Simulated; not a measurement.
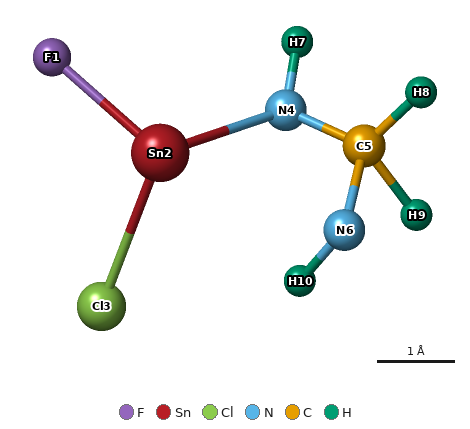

*The structure as given in the input (ball-and-stick view, seen at a tilt; atoms are numbered from 1 in the order of the input). Sticks mark near contacts.*

Bond lengths as drawn: Cl–Sn 2.40 Å, C–H 1.11 to 1.20 Å, C–N 1.35 to 1.40 Å, F–Sn 1.95 Å, H–N 1.02 to 1.03 Å and N–Sn 2.19 Å.

# CH$_{4}$ClFN$_{2}$Sn: molecular dynamics (part 1 of 5)

CH$_{4}$ClFN$_{2}$Sn, computed with RKS PBE0-D4/def2-SVP.

It belongs to a series of runs on one base structure; here: dynamics from the highest image of the converged band. Figures and captions count atoms from 1; the log counts them from 0 in places.

### Input
```yaml
crystal:
  periodic: [false, false, false]
  atoms:
    - { symbol: F, position_ang: [-1.101585, -2.938474, 0.780958] }
    - { symbol: Sn, position_ang: [0.102414, -1.402357, 0.840607] }
    - { symbol: Cl, position_ang: [1.955855, -2.200342, -0.453628] }
    - { symbol: "N", position_ang: [-0.805979, 0.012277, -0.563182] }
    - { symbol: C, position_ang: [-0.296091, 1.156791, -0.047515] }
    - { symbol: "N", position_ang: [0.949784, 1.072666, 0.586772] }
    - { symbol: H, position_ang: [-1.776926, 0.04785, -0.871273] }
    - { symbol: H, position_ang: [-0.971779, 1.914394, 0.389722] }
    - { symbol: H, position_ang: [0.470256, 1.827996, -0.682756] }
    - { symbol: H, position_ang: [1.557352, 0.458098, 0.023194] }
basis:
  gaussian: { orbitals: def2-SVP }
hamiltonian:
  xc: pbe0
  dispersion: d4
md:
  timestep: 0.5
  n_steps: 186
  ensemble: nve
  temperature: 100.0
  initial_velocities: maxwell_boltzmann
  seed: 12215
```

Launch command:
```bash
dft run input.yaml --threads 2 --pin off --max-ram 3072MiB --backend cpu --events-out ev --progress --plain --runs-dir out
```

### Output
```
Engine: dft, x86_64-unknown-linux-gnu
Functional definition: PBE0
  parameter a = 0.25
  parameter kappa = 0.804
  parameter beta = 0.06672455060314922
  exchange = (1 - a)*pbe_x(kappa = kappa, mu = beta*pi^2/3) + a*exact_x
  correlation = pbe_c(beta = beta)
1391 factors; integrals over basis functions are off by at most 4.5e-4 eV
mean field evaluation 1: about -25120.8155 eV, gradient 6.8e1 eV
mean field evaluation 2: about -25089.8376 eV, gradient 1.3e2 eV
mean field evaluation 4: about -25131.2818 eV, gradient 1.6e1 eV
mean field evaluation 8: about -25131.9122 eV, gradient 1.3e-1 eV
mean field evaluation 16: about -25131.9808 eV, gradient 1.4e-4 eV
mean field -25131.98075378 eV, -923.5832576329 hartree, gradient 3.1e-5 eV, S^2 0.000000; 0 other end points of the search recorded, 0 dependent functions left out
the calculation of the forces begins
reference -25131.98078256 eV, -923.5832586905 hartree; 36, 36 occupied and 84, 84 virtual orbitals, 1391 factors
md step     0: t =     0.00 fs  T =   100.0 K  F+E_penalty+E_count = -25132.21798528 eV  E_kin = 0.103408 eV  conserved = -25132.11457728 eV  (31 SCF iters)
these checks for a lower state are left out or cut short: starts, cluster_reference, orbital_swaps, neighbouring_geometries, increment
1391 factors; integrals over basis functions are off by at most 4.8e-4 eV
mean field -25131.97658680 eV, -923.5831044994 hartree, gradient 1.6e-5 eV, S^2 0.000000; 0 other end points of the search recorded, 0 dependent functions left out
the calculation of the forces begins
reference -25131.97661561 eV, -923.5831055582 hartree; 36, 36 occupied and 84, 84 virtual orbitals, 1391 factors
md step     1: t =     0.50 fs  T =    96.0 K  F+E_penalty+E_count = -25132.21371883 eV  E_kin = 0.099252 eV  conserved = -25132.11446641 eV  (28 SCF iters)
[... from here on the SCF iterations and repeated set-up lines of each step are left out, up to the last step ...]
md step     2: t =     1.00 fs  T =    86.3 K  F+E_penalty+E_count = -25132.20342287 eV  E_kin = 0.089202 eV  conserved = -25132.11422076 eV  (29 SCF iters)
md step     3: t =     1.50 fs  T =    74.4 K  F+E_penalty+E_count = -25132.19089372 eV  E_kin = 0.076952 eV  conserved = -25132.11394205 eV  (28 SCF iters)
md step     4: t =     2.00 fs  T =    64.5 K  F+E_penalty+E_count = -25132.18047200 eV  E_kin = 0.066735 eV  conserved = -25132.11373690 eV  (28 SCF iters)
md step     5: t =     2.50 fs  T =    59.7 K  F+E_penalty+E_count = -25132.17536451 eV  E_kin = 0.061685 eV  conserved = -25132.11367978 eV  (28 SCF iters)
md step     6: t =     3.00 fs  T =    60.6 K  F+E_penalty+E_count = -25132.17646939 eV  E_kin = 0.062682 eV  conserved = -25132.11378710 eV  (28 SCF iters)
md step     7: t =     3.50 fs  T =    65.9 K  F+E_penalty+E_count = -25132.18211162 eV  E_kin = 0.068098 eV  conserved = -25132.11401372 eV  (28 SCF iters)
md step     8: t =     4.00 fs  T =    72.0 K  F+E_penalty+E_count = -25132.18875229 eV  E_kin = 0.074481 eV  conserved = -25132.11427102 eV  (29 SCF iters)
md step     9: t =     4.50 fs  T =    75.4 K  F+E_penalty+E_count = -25132.19238538 eV  E_kin = 0.077928 eV  conserved = -25132.11445772 eV  (28 SCF iters)
md step    10: t =     5.00 fs  T =    73.2 K  F+E_penalty+E_count = -25132.19013719 eV  E_kin = 0.075645 eV  conserved = -25132.11449204 eV  (29 SCF iters)
md step    11: t =     5.50 fs  T =    65.0 K  F+E_penalty+E_count = -25132.18154528 eV  E_kin = 0.067203 eV  conserved = -25132.11434277 eV  (29 SCF iters)
md step    12: t =     6.00 fs  T =    53.1 K  F+E_penalty+E_count = -25132.16900807 eV  E_kin = 0.054952 eV  conserved = -25132.11405656 eV  (29 SCF iters)
md step    13: t =     6.50 fs  T =    41.8 K  F+E_penalty+E_count = -25132.15700963 eV  E_kin = 0.043252 eV  conserved = -25132.11375779 eV  (29 SCF iters)
md step    14: t =     7.00 fs  T =    35.4 K  F+E_penalty+E_count = -25132.15018086 eV  E_kin = 0.036586 eV  conserved = -25132.11359474 eV  (28 SCF iters)
md step    15: t =     7.50 fs  T =    36.2 K  F+E_penalty+E_count = -25132.15104061 eV  E_kin = 0.037391 eV  conserved = -25132.11365011 eV  (28 SCF iters)
md step    16: t =     8.00 fs  T =    43.4 K  F+E_penalty+E_count = -25132.15874395 eV  E_kin = 0.044858 eV  conserved = -25132.11388559 eV  (30 SCF iters)
md step    17: t =     8.50 fs  T =    53.7 K  F+E_penalty+E_count = -25132.16965145 eV  E_kin = 0.055480 eV  conserved = -25132.11417099 eV  (29 SCF iters)
md step    18: t =     9.00 fs  T =    62.8 K  F+E_penalty+E_count = -25132.17929869 eV  E_kin = 0.064929 eV  conserved = -25132.11436956 eV  (29 SCF iters)
md step    19: t =     9.50 fs  T =    67.8 K  F+E_penalty+E_count = -25132.18451165 eV  E_kin = 0.070106 eV  conserved = -25132.11440575 eV  (30 SCF iters)
md step    20: t =    10.00 fs  T =    68.0 K  F+E_penalty+E_count = -25132.18462699 eV  E_kin = 0.070347 eV  conserved = -25132.11427959 eV  (30 SCF iters)
md step    21: t =    10.50 fs  T =    65.3 K  F+E_penalty+E_count = -25132.18154441 eV  E_kin = 0.067499 eV  conserved = -25132.11404552 eV  (32 SCF iters)
md step    22: t =    11.00 fs  T =    63.0 K  F+E_penalty+E_count = -25132.17889174 eV  E_kin = 0.065106 eV  conserved = -25132.11378582 eV  (30 SCF iters)
md step    23: t =    11.50 fs  T =    64.9 K  F+E_penalty+E_count = -25132.18071833 eV  E_kin = 0.067131 eV  conserved = -25132.11358770 eV  (30 SCF iters)
md step    24: t =    12.00 fs  T =    74.1 K  F+E_penalty+E_count = -25132.19010932 eV  E_kin = 0.076591 eV  conserved = -25132.11351805 eV  (30 SCF iters)
md step    25: t =    12.50 fs  T =    91.4 K  F+E_penalty+E_count = -25132.20813923 eV  E_kin = 0.094542 eV  conserved = -25132.11359678 eV  (29 SCF iters)
md step    26: t =    13.00 fs  T =   115.8 K  F+E_penalty+E_count = -25132.23357838 eV  E_kin = 0.119797 eV  conserved = -25132.11378102 eV  (28 SCF iters)
md step    27: t =    13.50 fs  T =   144.7 K  F+E_penalty+E_count = -25132.26357765 eV  E_kin = 0.149601 eV  conserved = -25132.11397619 eV  (34 SCF iters)
md step    28: t =    14.00 fs  T =   175.1 K  F+E_penalty+E_count = -25132.29517430 eV  E_kin = 0.181110 eV  conserved = -25132.11406471 eV  (34 SCF iters)
md step    29: t =    14.50 fs  T =   206.1 K  F+E_penalty+E_count = -25132.32712034 eV  E_kin = 0.213167 eV  conserved = -25132.11395310 eV  (34 SCF iters)
md step    30: t =    15.00 fs  T =   239.5 K  F+E_penalty+E_count = -25132.36131722 eV  E_kin = 0.247700 eV  conserved = -25132.11361751 eV  (34 SCF iters)
md step    31: t =    15.50 fs  T =   280.5 K  F+E_penalty+E_count = -25132.40315882 eV  E_kin = 0.290029 eV  conserved = -25132.11313030 eV  (34 SCF iters)
md step    32: t =    16.00 fs  T =   336.3 K  F+E_penalty+E_count = -25132.46039706 eV  E_kin = 0.347751 eV  conserved = -25132.11264576 eV  (34 SCF iters)
md step    33: t =    16.50 fs  T =   414.4 K  F+E_penalty+E_count = -25132.54081715 eV  E_kin = 0.428488 eV  conserved = -25132.11232947 eV  (33 SCF iters)
md step    34: t =    17.00 fs  T =   519.8 K  F+E_penalty+E_count = -25132.64978169 eV  E_kin = 0.537499 eV  conserved = -25132.11228306 eV  (34 SCF iters, 3 dispersion substeps)
md step    35: t =    17.50 fs  T =   654.0 K  F+E_penalty+E_count = -25132.78878691 eV  E_kin = 0.676264 eV  conserved = -25132.11252248 eV  (33 SCF iters, 3 dispersion substeps)
md step    36: t =    18.00 fs  T =   814.6 K  F+E_penalty+E_count = -25132.95534027 eV  E_kin = 0.842316 eV  conserved = -25132.11302432 eV  (34 SCF iters, 3 dispersion substeps)
md step    37: t =    18.50 fs  T =   995.8 K  F+E_penalty+E_count = -25133.14352596 eV  E_kin = 1.029771 eV  conserved = -25132.11375507 eV  (34 SCF iters, 3 dispersion substeps)
md step    38: t =    19.00 fs  T =  1189.6 K  F+E_penalty+E_count = -25133.34479407 eV  E_kin = 1.230181 eV  conserved = -25132.11461303 eV  (34 SCF iters, 3 dispersion substeps)
md step    39: t =    19.50 fs  T =  1386.7 K  F+E_penalty+E_count = -25133.54932485 eV  E_kin = 1.433965 eV  conserved = -25132.11535942 eV  (34 SCF iters, 3 dispersion substeps)
md step    40: t =    20.00 fs  T =  1578.6 K  F+E_penalty+E_count = -25133.74807965 eV  E_kin = 1.632383 eV  conserved = -25132.11569647 eV  (33 SCF iters, 3 dispersion substeps)
md step    41: t =    20.50 fs  T =  1761.0 K  F+E_penalty+E_count = -25133.93665407 eV  E_kin = 1.821000 eV  conserved = -25132.11565383 eV  (30 SCF iters, 3 dispersion substeps)
md step    42: t =    21.00 fs  T =  1933.6 K  F+E_penalty+E_count = -25134.11545702 eV  E_kin = 1.999523 eV  conserved = -25132.11593379 eV  (33 SCF iters, 3 dispersion substeps)
md step    43: t =    21.50 fs  T =  2091.5 K  F+E_penalty+E_count = -25134.28000774 eV  E_kin = 2.162796 eV  conserved = -25132.11721138 eV  (33 SCF iters, 3 dispersion substeps)
md step    44: t =    22.00 fs  T =  2218.3 K  F+E_penalty+E_count = -25134.41303336 eV  E_kin = 2.293907 eV  conserved = -25132.11912655 eV  (33 SCF iters, 3 dispersion substeps)
md step    45: t =    22.50 fs  T =  2291.5 K  F+E_penalty+E_count = -25134.49016568 eV  E_kin = 2.369632 eV  conserved = -25132.12053374 eV  (33 SCF iters, 3 dispersion substeps)
md step    46: t =    23.00 fs  T =  2296.1 K  F+E_penalty+E_count = -25134.49507722 eV  E_kin = 2.374392 eV  conserved = -25132.12068491 eV  (32 SCF iters, 3 dispersion substeps)
md step    47: t =    23.50 fs  T =  2233.5 K  F+E_penalty+E_count = -25134.42927263 eV  E_kin = 2.309585 eV  conserved = -25132.11968786 eV  (32 SCF iters, 3 dispersion substeps)
md step    48: t =    24.00 fs  T =  2120.3 K  F+E_penalty+E_count = -25134.31057346 eV  E_kin = 2.192513 eV  conserved = -25132.11806082 eV  (33 SCF iters, 3 dispersion substeps)
md step    49: t =    24.50 fs  T =  1981.9 K  F+E_penalty+E_count = -25134.16577768 eV  E_kin = 2.049484 eV  conserved = -25132.11629369 eV  (32 SCF iters, 3 dispersion substeps)
md step    50: t =    25.00 fs  T =  1845.8 K  F+E_penalty+E_count = -25134.02343629 eV  E_kin = 1.908699 eV  conserved = -25132.11473690 eV  (32 SCF iters, 3 dispersion substeps)
md step    51: t =    25.50 fs  T =  1735.7 K  F+E_penalty+E_count = -25133.90851430 eV  E_kin = 1.794887 eV  conserved = -25132.11362710 eV  (32 SCF iters, 3 dispersion substeps)
md step    52: t =    26.00 fs  T =  1668.8 K  F+E_penalty+E_count = -25133.83875531 eV  E_kin = 1.725675 eV  conserved = -25132.11308012 eV  (33 SCF iters, 3 dispersion substeps)
md step    53: t =    26.50 fs  T =  1653.5 K  F+E_penalty+E_count = -25133.82290131 eV  E_kin = 1.709835 eV  conserved = -25132.11306620 eV  (33 SCF iters, 3 dispersion substeps)
md step    54: t =    27.00 fs  T =  1690.1 K  F+E_penalty+E_count = -25133.86110188 eV  E_kin = 1.747649 eV  conserved = -25132.11345316 eV  (32 SCF iters, 3 dispersion substeps)
md step    55: t =    27.50 fs  T =  1772.3 K  F+E_penalty+E_count = -25133.94685985 eV  E_kin = 1.832744 eV  conserved = -25132.11411582 eV  (32 SCF iters, 3 dispersion substeps)
md step    56: t =    28.00 fs  T =  1889.5 K  F+E_penalty+E_count = -25134.06892802 eV  E_kin = 1.953914 eV  conserved = -25132.11501385 eV  (32 SCF iters, 3 dispersion substeps)
md step    57: t =    28.50 fs  T =  2026.8 K  F+E_penalty+E_count = -25134.21202070 eV  E_kin = 2.095858 eV  conserved = -25132.11616236 eV  (33 SCF iters, 3 dispersion substeps)
md step    58: t =    29.00 fs  T =  2165.5 K  F+E_penalty+E_count = -25134.35678135 eV  E_kin = 2.239304 eV  conserved = -25132.11747779 eV  (33 SCF iters, 3 dispersion substeps)
md step    59: t =    29.50 fs  T =  2284.8 K  F+E_penalty+E_count = -25134.48119664 eV  E_kin = 2.362630 eV  conserved = -25132.11856663 eV  (34 SCF iters, 3 dispersion substeps)
md step    60: t =    30.00 fs  T =  2367.1 K  F+E_penalty+E_count = -25134.56641058 eV  E_kin = 2.447766 eV  conserved = -25132.11864449 eV  (30 SCF iters, 3 dispersion substeps)
md step    61: t =    30.50 fs  T =  2408.6 K  F+E_penalty+E_count = -25134.60767251 eV  E_kin = 2.490643 eV  conserved = -25132.11702982 eV  (33 SCF iters, 3 dispersion substeps)
md step    62: t =    31.00 fs  T =  2426.1 K  F+E_penalty+E_count = -25134.62318008 eV  E_kin = 2.508832 eV  conserved = -25132.11434790 eV  (33 SCF iters, 3 dispersion substeps)
md step    63: t =    31.50 fs  T =  2448.9 K  F+E_penalty+E_count = -25134.64531973 eV  E_kin = 2.532378 eV  conserved = -25132.11294175 eV  (33 SCF iters, 3 dispersion substeps)
md step    64: t =    32.00 fs  T =  2491.5 K  F+E_penalty+E_count = -25134.69089772 eV  E_kin = 2.576361 eV  conserved = -25132.11453670 eV  (33 SCF iters, 3 dispersion substeps)
md step    65: t =    32.50 fs  T =  2535.8 K  F+E_penalty+E_count = -25134.74007040 eV  E_kin = 2.622270 eV  conserved = -25132.11780005 eV  (34 SCF iters, 3 dispersion substeps)
md step    66: t =    33.00 fs  T =  2546.1 K  F+E_penalty+E_count = -25134.75282973 eV  E_kin = 2.632829 eV  conserved = -25132.12000094 eV  (33 SCF iters, 3 dispersion substeps)
md step    67: t =    33.50 fs  T =  2498.2 K  F+E_penalty+E_count = -25134.70330214 eV  E_kin = 2.583308 eV  conserved = -25132.11999432 eV  (33 SCF iters, 3 dispersion substeps)
md step    68: t =    34.00 fs  T =  2395.0 K  F+E_penalty+E_count = -25134.59504404 eV  E_kin = 2.476595 eV  conserved = -25132.11844856 eV  (33 SCF iters, 3 dispersion substeps)
md step    69: t =    34.50 fs  T =  2259.1 K  F+E_penalty+E_count = -25134.45257142 eV  E_kin = 2.336073 eV  conserved = -25132.11649878 eV  (33 SCF iters, 3 dispersion substeps)
md step    70: t =    35.00 fs  T =  2118.6 K  F+E_penalty+E_count = -25134.30576083 eV  E_kin = 2.190850 eV  conserved = -25132.11491127 eV  (34 SCF iters, 3 dispersion substeps)
md step    71: t =    35.50 fs  T =  1996.8 K  F+E_penalty+E_count = -25134.17885782 eV  E_kin = 2.064897 eV  conserved = -25132.11396097 eV  (34 SCF iters, 3 dispersion substeps)
md step    72: t =    36.00 fs  T =  1907.8 K  F+E_penalty+E_count = -25134.08637272 eV  E_kin = 1.972788 eV  conserved = -25132.11358480 eV  (34 SCF iters, 3 dispersion substeps)
md step    73: t =    36.50 fs  T =  1857.1 K  F+E_penalty+E_count = -25134.03395040 eV  E_kin = 1.920376 eV  conserved = -25132.11357440 eV  (34 SCF iters, 3 dispersion substeps)
md step    74: t =    37.00 fs  T =  1844.9 K  F+E_penalty+E_count = -25134.02147075 eV  E_kin = 1.907733 eV  conserved = -25132.11373757 eV  (33 SCF iters, 3 dispersion substeps)
md step    75: t =    37.50 fs  T =  1868.4 K  F+E_penalty+E_count = -25134.04601437 eV  E_kin = 1.932031 eV  conserved = -25132.11398299 eV  (33 SCF iters, 3 dispersion substeps)
md step    76: t =    38.00 fs  T =  1923.5 K  F+E_penalty+E_count = -25134.10334607 eV  E_kin = 1.989015 eV  conserved = -25132.11433120 eV  (33 SCF iters, 3 dispersion substeps)
md step    77: t =    38.50 fs  T =  2004.5 K  F+E_penalty+E_count = -25134.18766269 eV  E_kin = 2.072776 eV  conserved = -25132.11488623 eV  (33 SCF iters, 3 dispersion substeps)
md step    78: t =    39.00 fs  T =  2102.6 K  F+E_penalty+E_count = -25134.29004443 eV  E_kin = 2.174245 eV  conserved = -25132.11579970 eV  (33 SCF iters, 3 dispersion substeps)
md step    79: t =    39.50 fs  T =  2203.9 K  F+E_penalty+E_count = -25134.39627229 eV  E_kin = 2.279051 eV  conserved = -25132.11722167 eV  (31 SCF iters, 3 dispersion substeps)
md step    80: t =    40.00 fs  T =  2287.7 K  F+E_penalty+E_count = -25134.48485546 eV  E_kin = 2.365642 eV  conserved = -25132.11921335 eV  (32 SCF iters, 3 dispersion substeps)
md step    81: t =    40.50 fs  T =  2326.0 K  F+E_penalty+E_count = -25134.52682698 eV  E_kin = 2.405317 eV  conserved = -25132.12151019 eV  (32 SCF iters, 3 dispersion substeps)
md step    82: t =    41.00 fs  T =  2289.9 K  F+E_penalty+E_count = -25134.49105012 eV  E_kin = 2.367983 eV  conserved = -25132.12306668 eV  (32 SCF iters, 3 dispersion substeps)
md step    83: t =    41.50 fs  T =  2165.4 K  F+E_penalty+E_count = -25134.36107597 eV  E_kin = 2.239175 eV  conserved = -25132.12190121 eV  (32 SCF iters, 3 dispersion substeps)
md step    84: t =    42.00 fs  T =  1979.4 K  F+E_penalty+E_count = -25134.16350797 eV  E_kin = 2.046879 eV  conserved = -25132.11662892 eV  (32 SCF iters, 3 dispersion substeps)
md step    85: t =    42.50 fs  T =  1811.4 K  F+E_penalty+E_count = -25133.98305463 eV  E_kin = 1.873110 eV  conserved = -25132.10994499 eV  (32 SCF iters, 3 dispersion substeps)
md step    86: t =    43.00 fs  T =  1750.7 K  F+E_penalty+E_count = -25133.91866769 eV  E_kin = 1.810400 eV  conserved = -25132.10826740 eV  (32 SCF iters, 3 dispersion substeps)
md step    87: t =    43.50 fs  T =  1819.4 K  F+E_penalty+E_count = -25133.99475499 eV  E_kin = 1.881410 eV  conserved = -25132.11334509 eV  (32 SCF iters, 3 dispersion substeps)
md step    88: t =    44.00 fs  T =  1952.0 K  F+E_penalty+E_count = -25134.13801012 eV  E_kin = 2.018538 eV  conserved = -25132.11947206 eV  (32 SCF iters, 3 dispersion substeps)
md step    89: t =    44.50 fs  T =  2062.0 K  F+E_penalty+E_count = -25134.25418074 eV  E_kin = 2.132240 eV  conserved = -25132.12194112 eV  (32 SCF iters, 3 dispersion substeps)
md step    90: t =    45.00 fs  T =  2104.7 K  F+E_penalty+E_count = -25134.29748774 eV  E_kin = 2.176432 eV  conserved = -25132.12105542 eV  (32 SCF iters, 3 dispersion substeps)
md step    91: t =    45.50 fs  T =  2082.6 K  F+E_penalty+E_count = -25134.27256572 eV  E_kin = 2.153615 eV  conserved = -25132.11895078 eV  (32 SCF iters, 3 dispersion substeps)
md step    92: t =    46.00 fs  T =  2019.9 K  F+E_penalty+E_count = -25134.20577633 eV  E_kin = 2.088769 eV  conserved = -25132.11700749 eV  (32 SCF iters, 3 dispersion substeps)
md step    93: t =    46.50 fs  T =  1942.2 K  F+E_penalty+E_count = -25134.12403667 eV  E_kin = 2.008414 eV  conserved = -25132.11562316 eV  (32 SCF iters, 3 dispersion substeps)
md step    94: t =    47.00 fs  T =  1869.0 K  F+E_penalty+E_count = -25134.04746155 eV  E_kin = 1.932719 eV  conserved = -25132.11474277 eV  (32 SCF iters, 3 dispersion substeps)
md step    95: t =    47.50 fs  T =  1813.2 K  F+E_penalty+E_count = -25133.98921913 eV  E_kin = 1.874998 eV  conserved = -25132.11422140 eV  (33 SCF iters, 3 dispersion substeps)
md step    96: t =    48.00 fs  T =  1782.5 K  F+E_penalty+E_count = -25133.95722115 eV  E_kin = 1.843273 eV  conserved = -25132.11394773 eV  (33 SCF iters, 3 dispersion substeps)
md step    97: t =    48.50 fs  T =  1781.0 K  F+E_penalty+E_count = -25133.95559688 eV  E_kin = 1.841737 eV  conserved = -25132.11385987 eV  (33 SCF iters, 3 dispersion substeps)
md step    98: t =    49.00 fs  T =  1809.9 K  F+E_penalty+E_count = -25133.98554167 eV  E_kin = 1.871594 eV  conserved = -25132.11394805 eV  (34 SCF iters, 3 dispersion substeps)
md step    99: t =    49.50 fs  T =  1867.5 K  F+E_penalty+E_count = -25134.04544142 eV  E_kin = 1.931183 eV  conserved = -25132.11425837 eV  (30 SCF iters, 3 dispersion substeps)
md step   100: t =    50.00 fs  T =  1948.9 K  F+E_penalty+E_count = -25134.13017528 eV  E_kin = 2.015273 eV  conserved = -25132.11490204 eV  (34 SCF iters, 3 dispersion substeps)
md step   101: t =    50.50 fs  T =  2043.8 K  F+E_penalty+E_count = -25134.22952476 eV  E_kin = 2.113471 eV  conserved = -25132.11605409 eV  (34 SCF iters, 3 dispersion substeps)
md step   102: t =    51.00 fs  T =  2135.2 K  F+E_penalty+E_count = -25134.32584530 eV  E_kin = 2.207948 eV  conserved = -25132.11789691 eV  (34 SCF iters, 3 dispersion substeps)
md step   103: t =    51.50 fs  T =  2196.8 K  F+E_penalty+E_count = -25134.39204102 eV  E_kin = 2.271639 eV  conserved = -25132.12040238 eV  (34 SCF iters, 3 dispersion substeps)
```

The PBE0-D4/def2-SVP dynamics run behind this (10 atoms in its input) took 9.6 min (wall time) on 2 threads of Intel Xeon Platinum 8488C (Sapphire Rapids), with a peak memory of 0.34 GiB. The host was shared, and the program was a development build.
